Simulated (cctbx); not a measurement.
# Structure factors of GaCuSe₂: free atoms against the crystal

GaCuSe₂ in the tetragonal space group I4̄2d, with a = 5.707 Å and c = 11.260 Å. Static structure factors of the conventional cell, from a PBE density from GPAW (a 450 eV cutoff and 4 × 4 × 4 k-points), are set against those of free spherical atoms at the same places. The geometry is the one relaxed with PBE. The right panel gives the relative changes of the structure factors for X-rays and for electrons, without the weakest reflections.

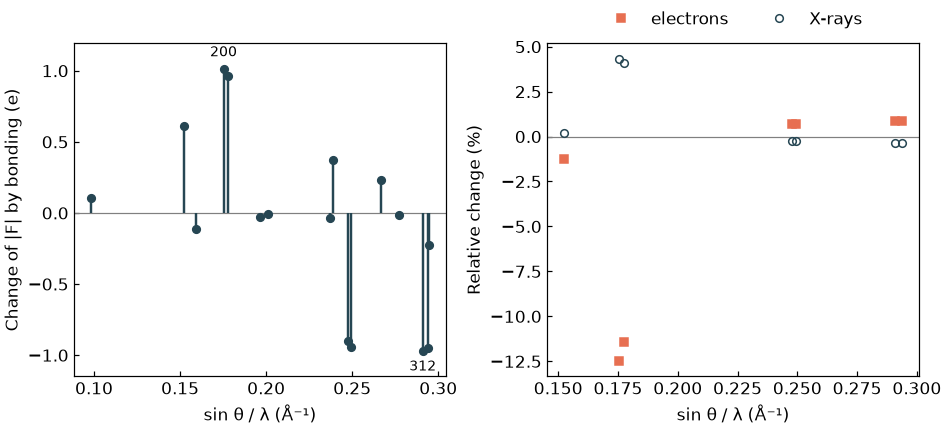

Among the reflections shown the largest change is on 200: |F| goes from 23.39 to 24.41 e, a change of +4.3 %. Electrons feel the nuclei and the electrons together, and at low angles the two nearly cancel, so the same change of density weighs more: for electrons the structure factor of 200 changes by −12.5 %, for X-rays by 4.3 %.

```
reflection  d (Å)  free atoms (e)  crystal (e)  change (e)
       101  5.090            0.33         0.44       0.107
       112  3.280          311.56       312.17       0.614
       103  3.136            8.84         8.72      −0.116
       200  2.853           23.39        24.41       1.014
       004  2.815           23.62        24.58       0.964
       202  2.545            0.34         0.31      −0.030
       211  2.489           12.08        12.07      −0.008
       213  2.110            8.08         8.05      −0.034
```

Unless a measurement is named, the values are calculated.

Measured cost of this study's runs, whether or not they are used above (GaCuSe2), on shared hosts:

| program | run | level | atoms | k-mesh | cutoff | hardware | wall time |
| --- | --- | --- | --- | --- | --- | --- | --- |
| GPAW | SCF and density | PBE | 8 | 4×4×4 | 450 eV | 4 MPI ranks of Intel Xeon Platinum 8488C (Sapphire Rapids) | 20 s |
| cctbx | structure factors | – | – | – | – | 1 thread of Intel Xeon Platinum 8488C (Sapphire Rapids) | 0.27 s |

Each time is that of one step. Some steps read the files of earlier runs, which need not all be listed here.
